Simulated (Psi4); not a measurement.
# Single-point calculation of GaHClO

System: GaHClO, multiplicity 2, SMILES [O][GaH][Cl].
Method: PBE0/def2-TZVP, UKS, dispersion D4 (Psi4 1.11).

The geometry comes from this level: PBE0-D4/def2-TZVP.

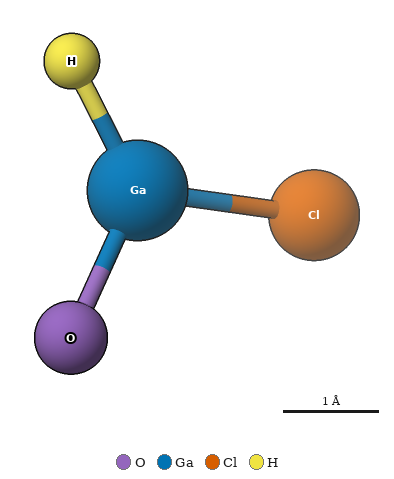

Fig. 1: The input geometry (ball-and-stick view, seen at a tilt). Sticks mark near contacts. Bond lengths as drawn: Cl–Ga 2.13 Å, Ga–H 1.54 Å and Ga–O 1.80 Å.

**Summary**

```csv
quantity,value
outcome,converged
total energy,−2460.436541 hartree
dispersion energy,−0.002432 hartree
basis functions,122
⟨S²⟩,0.755
dipole moment,2.00 D
hardware,"1 thread of AMD EPYC (Zen 3), 176 GiB of memory available, shared host"
wall time,21 s
peak memory,0.52 GiB
```

**Input (job.inp)**
```
memory 1600 MB

molecule mol {
  0 2
  O     -1.739800    -0.117700    -0.212200
  Ga     0.030900     0.144300    -0.061200
  Cl     1.050700    -1.557300     0.708800
  H      0.713700     1.470500    -0.455700
  symmetry c1
}

set {
  reference uks
}

energy_value, wavefunction = energy('pbe0-d4/def2-TZVP', return_wfn=True)
```

Launch command:
```bash
psi4 -i job.inp -o job.out -n 1
```

**What the program printed**
```
Psi4 1.11 release

   => Loading Basis Set <=

    Name: DEF2-TZVP
    Role: ORBITAL
    Keyword: BASIS

   => PBE0-D4(BJ,EEQ)ATM: Empirical Dispersion <=

        a1 =       0.400856
        a2 =       5.029288
       alp =      16.000000
        s6 =       1.000000
        s8 =       1.200655
        s9 =       1.000000
        ga =       3.000000
        gc =       2.000000
        wf =       6.000000

         ---------------------------------------------------------
                                   SCF
                              UKS Reference
                        1 Threads,   1525 MiB Core
         ---------------------------------------------------------

  ==> Geometry <==

    Molecular point group: c1
    Full point group: C1

    Geometry (in Angstrom), charge = 0, multiplicity = 2:

       Center              X                  Y                   Z               Mass
    ------------   -----------------  -----------------  -----------------  -----------------
         O           -1.837096788749     0.253786200332    -0.350452132034    15.994914619570
         GA          -0.066396788749     0.515786200332    -0.199452132034    68.925573500000
         CL           0.953403211251    -1.185813799668     0.570547867966    34.968852682000
         H            0.616403211251     1.841986200332    -0.593952132034     1.007825032230

  Running in c1 symmetry.

  Rotational constants: A =      0.53708  B =      0.11750  C =      0.09641 [cm^-1]
  Rotational constants: A =  16101.19615  B =   3522.54846  C =   2890.23554 [MHz]
  Nuclear repulsion =  240.936454910321658

  Charge       = 0
  Multiplicity = 2
  Electrons    = 57
  Nalpha       = 29
  Nbeta        = 28

  ==> Algorithm <==

  SCF Algorithm Type is DF.
  DIIS enabled.
  MOM disabled.
  Fractional occupation disabled.
  Guess Type is SAD.
  Energy threshold   = 1.00e-06
  Density threshold  = 1.00e-06
  Integral threshold = 1.00e-12

  ==> Primary Basis <==

  Basis Set: DEF2-TZVP
    Blend: DEF2-TZVP
    Number of shells: 44
    Number of basis functions: 122
    Number of Cartesian functions: 139
    Spherical Harmonics?: true
    Max angular momentum: 3

  ==> DFT Potential <==

   => LibXC <=

    Version 7.1.2

   => Composite Functional: PBE0-D4BJEEQATM <=

    PBE0-d4bjeeqatm Hyb-GGA Exchange-Correlation Functional

    Deriv               =              1
    GGA                 =           TRUE
    Meta                =          FALSE

    Exchange Hybrid     =           TRUE
    MP2 Hybrid          =          FALSE

   => Exchange Functionals <=

    0.7500   Perdew, Burke & Ernzerhof

   => Exact (HF) Exchange <=

    0.2500               HF

   => Correlation Functionals <=

    1.0000   Perdew, Burke & Ernzerhof

   => LibXC Density Thresholds  <==

    XC_HYB_GGA_XC_PBEH:  1.00E-15

   => Molecular Quadrature <=

    Radial Scheme          =       TREUTLER
    Pruning Scheme         =           NONE
    Nuclear Scheme         =       TREUTLER

    Blocking Scheme        =         OCTREE
    BS radius alpha        =              1
    Pruning alpha          =              1
    Radial Points          =             75
    Spherical Points       =            302
    Total Points           =          86622
    Total Blocks           =            719
    Max Points             =            256
    Max Functions          =            118
    Weights Tolerance      =       1.00E-15

   => Loading Basis Set <=

    Name: (DEF2-TZVP AUX)
    Role: JKFIT
    Keyword: DF_BASIS_SCF

  ==> Integral Setup <==

  DFHelper Memory: AOs need 0.058 GiB; user supplied 0.894 GiB.
  SCF_SUBTYPE=INCORE selected. In-core MEM_DF algorithm will be used.
  Using in-core AOs.

  ==> MemDFJK: Density-Fitted J/K Matrices <==

    J tasked:                   Yes
    K tasked:                   Yes
    wK tasked:                   No
    Memory [MiB]:               915
    Algorithm:                 Core
    Schwarz Cutoff:           1E-12
    Mask sparsity (%):       3.3996
    Fitting Condition:        1E-10

   => Auxiliary Basis Set <=

  Basis Set: (DEF2-TZVP AUX)
    Blend: DEF2-UNIVERSAL-JKFIT
    Number of shells: 129
    Number of basis functions: 489
    Number of Cartesian functions: 639
    Spherical Harmonics?: true
    Max angular momentum: 5

  Cached 100.0% of DFT collocation blocks in 0.223 [GiB].

  Minimum eigenvalue in the overlap matrix is 6.3732068674E-03.
  Reciprocal condition number of the overlap matrix is 1.4598338181E-03.
    Using symmetric orthogonalization.

  ==> Pre-Iterations <==

  SCF Guess: Superposition of Atomic Densities via on-the-fly atomic UHF (no occupation information).

   -------------------------
    Irrep   Nso     Nmo
   -------------------------
     A        122     122
   -------------------------
    Total     122     122
   -------------------------

  ==> Iterations <==

                           Total Energy        Delta E     RMS |[F,P]|

   @DF-UKS iter SAD: -2456.86192457918105   -2.45686e+03   0.00000e+00
   @DF-UKS iter   1: -2457.94311640096248   -1.08119e+00   2.78540e-02 DIIS/ADIIS
   @DF-UKS iter   2: -2395.10342410316298    6.28397e+01   9.81879e-02 DIIS/ADIIS
   @DF-UKS iter   3: -2456.86916411658240   -6.17657e+01   3.53977e-02 DIIS/ADIIS
   @DF-UKS iter   4: -2459.87096377105718   -3.00180e+00   8.28691e-03 DIIS/ADIIS
   @DF-UKS iter   5: -2458.80226901285778    1.06869e+00   1.42493e-02 DIIS/ADIIS
   @DF-UKS iter   6: -2460.38799543764617   -1.58573e+00   2.54750e-03 DIIS/ADIIS
   @DF-UKS iter   7: -2460.42705639177939   -3.90610e-02   1.06513e-03 DIIS/ADIIS
   @DF-UKS iter   8: -2460.43475304916683   -7.69666e-03   4.54540e-04 DIIS/ADIIS
   @DF-UKS iter   9: -2460.43644490156794   -1.69185e-03   6.23556e-05 DIIS
   @DF-UKS iter  10: -2460.43649592077281   -5.10192e-05   3.37979e-05 DIIS
   @DF-UKS iter  11: -2460.43651768973041   -2.17690e-05   1.60308e-05 DIIS
   @DF-UKS iter  12: -2460.43652975864597   -1.20689e-05   1.20465e-05 DIIS
   @DF-UKS iter  13: -2460.43653739853062   -7.63988e-06   5.86882e-06 DIIS
   @DF-UKS iter  14: -2460.43654050275018   -3.10422e-06   2.63254e-06 DIIS
   @DF-UKS iter  15: -2460.43654073909511   -2.36345e-07   9.33051e-07 DIIS
  Energy and wave function converged.

  ==> Post-Iterations <==

   Electrons on quadrature grid:
      Nalpha   =   28.9999965203 ; deviation = -3.480e-06
      Nbeta    =   27.9999994477 ; deviation = -5.523e-07
      Ntotal   =   56.9999959680 ; deviation = -4.032e-06

   @Spin Contamination Metric:   4.528116233E-03
   @S^2 Expected:                7.500000000E-01
   @S^2 Observed:                7.545281162E-01
   @S   Expected:                5.000000000E-01
   @S   Observed:                5.000000000E-01

    Orbital Energies [Eh]
    ---------------------

    Alpha Occupied:

       1A   -372.945991     2A   -101.703981     3A    -46.091458
       4A    -40.806405     5A    -40.802897     6A    -40.801882
       7A    -19.269306     8A     -9.530514     9A     -7.262286
      10A     -7.257820    11A     -7.257071    12A     -5.606535
      13A     -3.879222    14A     -3.871392    15A     -3.868677
      16A     -1.017707    17A     -0.913690    18A     -0.902912
      19A     -0.900697    20A     -0.900292    21A     -0.884754
      22A     -0.828529    23A     -0.490366    24A     -0.443185
      25A     -0.393389    26A     -0.374543    27A     -0.370969
      28A     -0.348365    29A     -0.339490

    Alpha Virtual:

      30A     -0.051176    31A     -0.025016    32A      0.032178
      33A      0.111420    34A      0.137936    35A      0.174984
      36A      0.180997    37A      0.187893    38A      0.205351
      39A      0.222122    40A      0.235125    41A      0.260738
      42A      0.314892    43A      0.370506    44A      0.389958
      45A      0.404840    46A      0.441347    47A      0.452707
      48A      0.485627    49A      0.503311    50A      0.525105
      51A      0.532182    52A      0.550882    53A      0.592827
      54A      0.673141    55A      0.746481    56A      0.776314
      57A      0.812463    58A      0.853715    59A      0.859091
      60A      0.908575    61A      0.935269    62A      0.985464
      63A      1.007881    64A      1.015681    65A      1.062108
      66A      1.103246    67A      1.130688    68A      1.250849
      69A      1.510526    70A      1.536666    71A      1.716670
      72A      1.769092    73A      1.797673    74A      1.822598
      75A      1.861450    76A      1.884315    77A      1.887698
      78A      1.912597    79A      1.922550    80A      2.021768
      81A      2.091495    82A      2.094199    83A      2.115260
      84A      2.146769    85A      2.147621    86A      2.210664
      87A      2.235494    88A      2.249469    89A      2.259089
      90A      2.267785    91A      2.290702    92A      2.329423
      93A      2.389411    94A      2.453187    95A      2.605566
      96A      2.664106    97A      2.679541    98A      2.750788
      99A      2.837385   100A      2.880375   101A      3.222351
     102A      3.236512   103A      3.672034   104A      4.171084
     105A      5.077199   106A      5.080095   107A      5.087408
     108A      5.118572   109A      5.183935   110A      5.194888
     111A      5.203561   112A      5.396997   113A      6.183815
     114A      6.205765   115A      6.468712   116A      6.480049
     117A      6.741549   118A     10.764875   119A     10.782701
     120A     11.081610   121A     24.848919   122A     43.353643

    Beta Occupied:

       1A   -372.946087     2A   -101.703787     3A    -46.091148
       4A    -40.806366     5A    -40.802557     6A    -40.801578
       7A    -19.243008     8A     -9.530340     9A     -7.261728
      10A     -7.257734    11A     -7.256889    12A     -5.606154
      13A     -3.879189    14A     -3.870784    15A     -3.868063
      16A     -0.955083    17A     -0.912981    18A     -0.902908
      19A     -0.900260    20A     -0.898815    21A     -0.866312
      22A     -0.825572    23A     -0.483860    24A     -0.386264
      25A     -0.376324    26A     -0.359259    27A     -0.334757
      28A     -0.332847

    Beta Virtual:

      29A     -0.158229    30A     -0.050355    31A     -0.020257
      32A      0.038689    33A      0.121756    34A      0.139394
      35A      0.175231    36A      0.186546    37A      0.191384
      38A      0.205847    39A      0.223640    40A      0.234523
      41A      0.263647    42A      0.317967    43A      0.370815
      44A      0.396028    45A      0.406033    46A      0.442513
      47A      0.457618    48A      0.492669    49A      0.510635
      50A      0.533069    51A      0.550197    52A      0.557248
      53A      0.605365    54A      0.686308    55A      0.762639
      56A      0.775975    57A      0.811839    58A      0.855962
      59A      0.860609    60A      0.917829    61A      0.935672
      62A      0.985645    63A      1.009172    64A      1.020986
      65A      1.064613    66A      1.103333    67A      1.136226
      68A      1.257827    69A      1.563262    70A      1.595189
      71A      1.736638    72A      1.769512    73A      1.802787
      74A      1.826062    75A      1.862295    76A      1.887211
      77A      1.898470    78A      1.918682    79A      1.930343
      80A      2.039300    81A      2.092273    82A      2.094406
      83A      2.116997    84A      2.148107    85A      2.159690
      86A      2.210463    87A      2.239270    88A      2.251073
      89A      2.258707    90A      2.267827    91A      2.302616
      92A      2.333308    93A      2.392581    94A      2.454050
      95A      2.618264    96A      2.667708    97A      2.698834
      98A      2.837345    99A      2.847929   100A      2.907117
     101A      3.221786   102A      3.266395   103A      3.672734
     104A      4.175280   105A      5.141487   106A      5.157311
     107A      5.160629   108A      5.166119   109A      5.202694
     110A      5.208400   111A      5.250928   112A      5.423393
     113A      6.278708   114A      6.312270   115A      6.494800
     116A      6.561687   117A      6.782421   118A     10.764982
     119A     10.782935   120A     11.082357   121A     24.849206
     122A     43.378606

    Final Occupation by Irrep:
              A
    DOCC [    28 ]
    SOCC [     1 ]
    NA   [    29 ]
    NB   [    28 ]

  @DF-UKS Final Energy: -2460.43654073909511

   => Energetics <=

    Nuclear Repulsion Energy =            240.9364549103216575
    One-Electron Energy =               -3903.9317862472817069
    Two-Electron Energy =                1286.9658915024742782
    DFT Exchange-Correlation Energy =     -84.4046685336633402
    Empirical Dispersion Energy =          -0.0024323709459126
    VV10 Nonlocal Energy =                  0.0000000000000000
    Total Energy =                      -2460.4365407390951077

  UHF NO Occupations:
  HONO-2 :   27  A 1.9992045
  HONO-1 :   28  A 1.9991543
  HONO-0 :   29  A 1.0000000
  LUNO+0 :   30  A 0.0008457
  LUNO+1 :   31  A 0.0007955
  LUNO+2 :   32  A 0.0004358
  LUNO+3 :   33  A 0.0001806

Computation Completed

Properties will be evaluated at   0.000000,   0.000000,   0.000000 [a0]

Properties computed using the SCF density matrix

 Multipole Moments:

 ------------------------------------------------------------------------------------
     Multipole            Electronic (a.u.)      Nuclear  (a.u.)        Total (a.u.)
 ------------------------------------------------------------------------------------

 L = 1.  Multiply by 2.5417464519 to convert [e a0] to [Debye]
 Dipole X            :          0.2930646            0.1307370            0.4238016
 Dipole Y            :          1.2006261           -0.5616012            0.6390248
 Dipole Z            :         -0.4003681            0.2243643           -0.1760038
 Magnitude           :                                                    0.7867260

 ------------------------------------------------------------------------------------

	total time  =         18 seconds =       0.30 minutes

    Psi4 run time: 0:00:18.73
```
